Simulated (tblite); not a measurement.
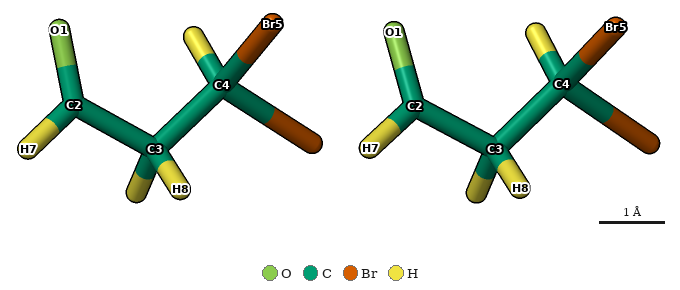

Two geometries of C3H4Br2O, drawn at one scale. One is the start of a relaxation, the other its converged end. Style: stick. Shown at a tilt.

Theory: tblite, GFN2-xTB geometry optimisation, gas phase. 

> Which geometry has the lower energy?

The left one is the relaxed one. The atom that moves furthest after the best rigid fit is the O atom (0.16 Å). Largest moves by element: O 0.16 Å, Br 0.08 Å, H 0.08 Å, C 0.04 Å. Among the contacts that change: C–O 1.229 → 1.195 Å, C–C 1.497 → 1.511 Å, Br–C 1.968 → 1.954 Å, Br–C 1.940 → 1.953 Å. Bond angles that change, for instance: C–C–H 115.4° → 112.9°, O–C–H 119.8° → 122.1°, C–C–Br 108.6° → 110.9°. Over 43 geometry steps the energy falls by 6.98 kJ/mol.
